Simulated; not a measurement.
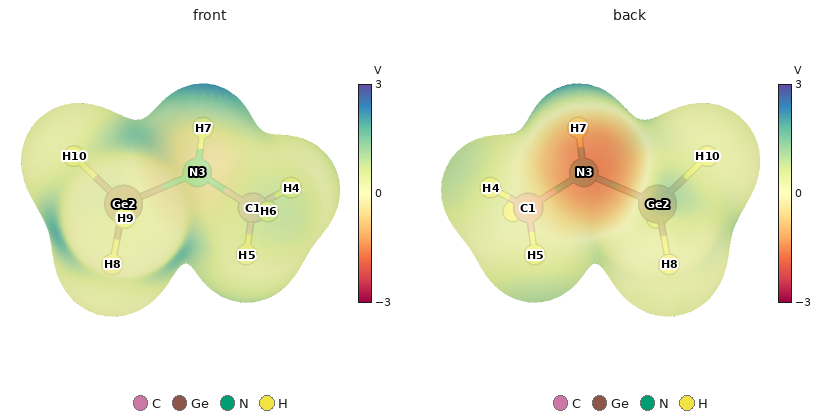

*CH$_{7}$GeN. The molecular electrostatic potential painted on the density surface at 0.004 e/bohr³, seen from the front and from behind; red is negative and blue positive.*

Geometry: PBE0-D3(BJ)/pcseg-1.

Level of theory: isolated molecule in a Gaussian basis; Kohn-Sham density functional theory, functional PBE0.

Input

```
crystal:
  periodic: [false, false, false]
  atoms:
    - {symbol: C, position_ang: [-0.100506, -0.103354, 0.470345]}
    - {symbol: Ge, position_ang: [-2.299967, 1.679747, 0.154431]}
    - {symbol: N, position_ang: [-0.683745, 0.925972, -0.367362]}
    - {symbol: H, position_ang: [0.747455, -0.573508, -0.045551]}
    - {symbol: H, position_ang: [-0.840908, -0.894700, 0.646020]}
    - {symbol: H, position_ang: [0.254299, 0.241622, 1.458160]}
    - {symbol: H, position_ang: [0.001355, 1.628823, -0.628569]}
    - {symbol: H, position_ang: [-3.338861, 0.548105, 0.139810]}
    - {symbol: H, position_ang: [-2.262401, 2.295359, 1.574938]}
    - {symbol: H, position_ang: [-2.633728, 2.767831, -0.874734]}
basis:
  gaussian: {orbitals: def2-TZVPD}
hamiltonian: {xc: pbe0}
output: {forces: true, orbitals: {seedname: orbitals}}
```

Launched as:

```sh
dft run input.yaml --threads 2 --pin off --max-ram 4350MiB --events-out events.jsonl --progress --plain --runs-dir runs
```

### Where is the surface potential most negative and most positive?

The most negative region (about −1.8 V) lies over N3, the most positive (about +2.2 V) over H7. N3 is a likely acceptor of a hydrogen bond.

The run behind this (10 atoms in its input) took 6.3 s (wall time) on 2 threads of Arm Neoverse V1. The host was shared, so the time is rough. The program was a development build.
